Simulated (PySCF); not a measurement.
Input

```
{"job": {"kind": "nmr", "xc": "PBE0", "basis": "pcSseg-1"}, "charge": 0, "multiplicity": 1}
C      3.432627    -0.634886    -0.385671
O      2.232367     0.007674    -0.802873
C      1.192457    -0.059867     0.021935
O      1.178061    -0.620712     1.085773
P     -0.198712     0.864162    -0.772813
C     -1.135430     1.200223     0.795475
C     -1.567392    -0.052337     0.115401
C     -2.919212    -0.113178    -0.544932
H      3.259734    -1.704208    -0.249144
H      4.160954    -0.461896    -1.173265
H      3.777726    -0.208068     0.558080
H     -0.574885     1.112613     1.716879
H     -1.805517     2.048567     0.752657
H     -1.250237    -0.978233     0.586450
H     -3.684547    -0.328682     0.200631
H     -2.948457    -0.895799    -1.300520
H     -3.156534     0.836657    -1.020175
```

Command:

```sh
OMP_NUM_THREADS=1 python probes_run.py task.json out
```

Geometry: GFN2-xTB.

These are results of PBE0/pcSseg-1, SCF density, gas phase, non-relativistic in PySCF 2.14.0, not measurements.

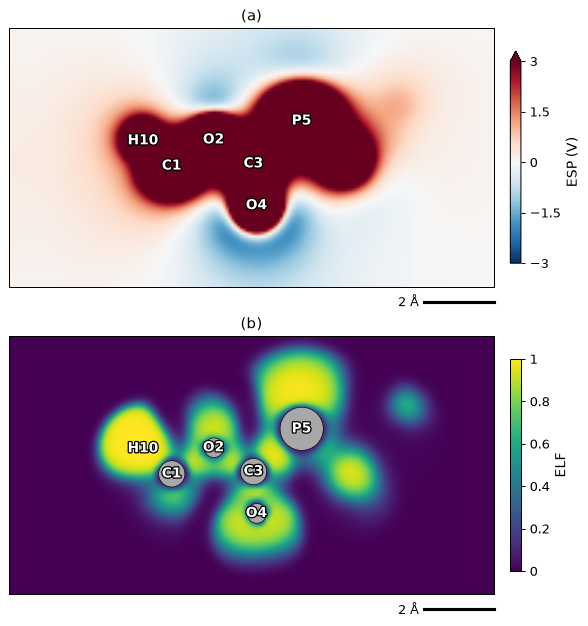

C₅H₉O₂P. (a) molecular electrostatic potential; (b) ELF on the plane of atoms O2, C3 and O4. Grey discs cover the atomic cores in the ELF map.

Read the bonding off the picture.

Answer. The section cuts through C, O, P and H sites. C–O (1.20 Å): the ELF peaks at about 0.85 between the atoms: a multiple bond. C–P (1.85 Å): the ELF peaks at about 0.95 between the atoms; a covalent bond. C–H (1.09 Å): the ELF climbs to about 1 towards the hydrogen, as it does in any bond to H: an ordinary covalent bond to hydrogen. C–O (1.33 Å): the ELF peaks at about 0.90 between the atoms, as expected for a shared but strongly polarised pair. The ELF also peaks beside O4, O2 and P5, away from the bonds: lone-pair regions. Outside the dense part of the molecule the potential is most negative (−1.8 V) near O4.

The PBE0/pcSseg-1 NMR shielding run behind this (17 atoms in its input) needed 63 s of wall time on one thread of Arm Neoverse N1, with a peak memory of 0.83 GiB. The host was shared, so the time is rough.
